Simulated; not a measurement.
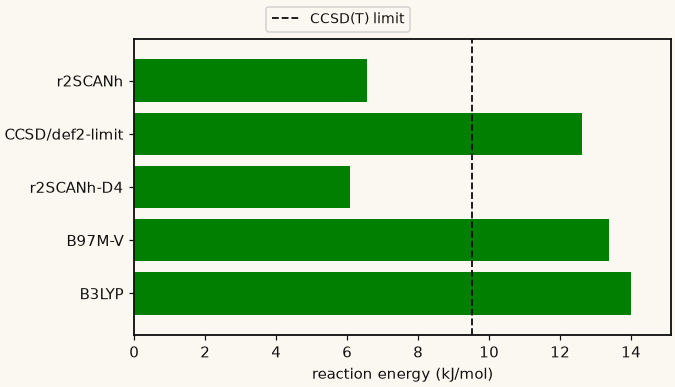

Electronic reaction energy of ZnAlH₂OF ([OH][Al]([F])[ZnH]) + C₃H₇F (CCCF) → C₂H₅AlF₂O ([OH][Al]([F])[CH2]CF) + CH₄Zn ([CH3][ZnH]) (SMILES in brackets) at several levels (functionals in def2-TZVPP unless a basis is named), isolated molecules at PBE0-D4 triple-zeta geometries, minima by their frequencies, no zero-point or thermal terms. The line is frozen-core CCSD(T) at the basis limit (MP2 extrapolated from triple and quadruple zeta, plus CCSD(T) less MP2 in a smaller set). Choice of cores on heavy atoms: Zn/Cu 3s3p. No dispersion term is added to r2SCANh and B3LYP.

Q: Which level comes closest to the line (CCSD(T) limit), and which misses most?

A: Closest r2SCANh (6.6 kJ/mol), against 9.5 kJ/mol; farthest B3LYP (14.0 kJ/mol).

Q: Give the values.

A:
| level | kJ/mol | less CCSD(T) limit |
| --- | --- | --- |
| r2SCANh | 6.6 | −3.0 |
| CCSD/def2-limit | 12.6 | 3.1 |
| r2SCANh-D4 | 6.1 | −3.4 |
| B97M-V | 13.4 | 3.9 |
| B3LYP | 14.0 | 4.5 |
| CCSD(T) limit | 9.5 | 0.0 |

Known limits of this run: no scalar relativity up to krypton; one conformer of each flexible molecule.
